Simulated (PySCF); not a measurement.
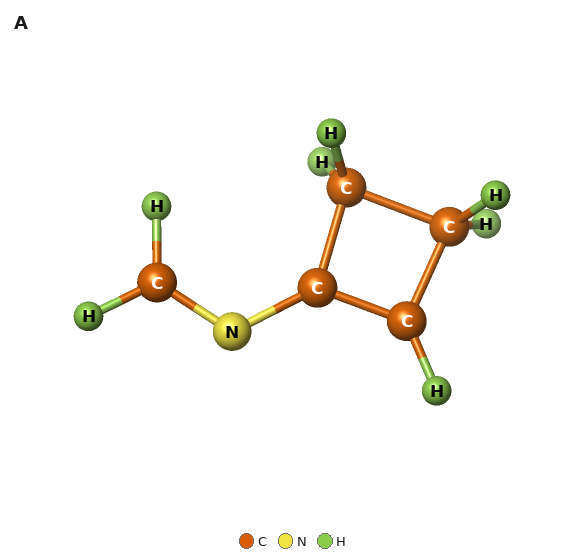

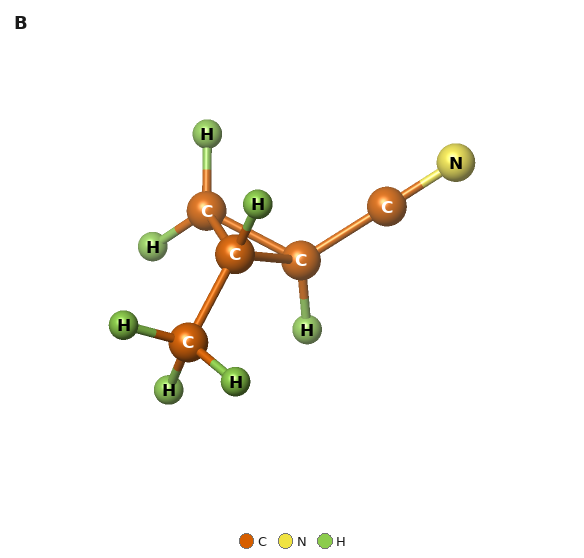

2 stationary structures of one formula. Geometries: PBE0-D3(BJ)/def2-SVP. Electronic energies: PBE0-D3(BJ)/def2-SVP (PySCF 2.14.0), without zero-point energy. No frequency run is at hand to confirm each as a minimum. Each is one conformer, not always the lowest.

How are they related?

Answer. They are constitutional isomers of C5H7N: A `C=NC1=CCC1`, B `C[C@@H]1C[C@H]1C#N`.

Rank them by energy, lowest first.

Answer. B is lowest; A lies 0.991 eV above it.

Of two timed runs behind this (PBE0-D3(BJ)/def2-SVP geometry optimisation; inputs of 13 atoms), the shorter took 23 s of wall time and the longer 28 s, on one thread (processor not recorded).
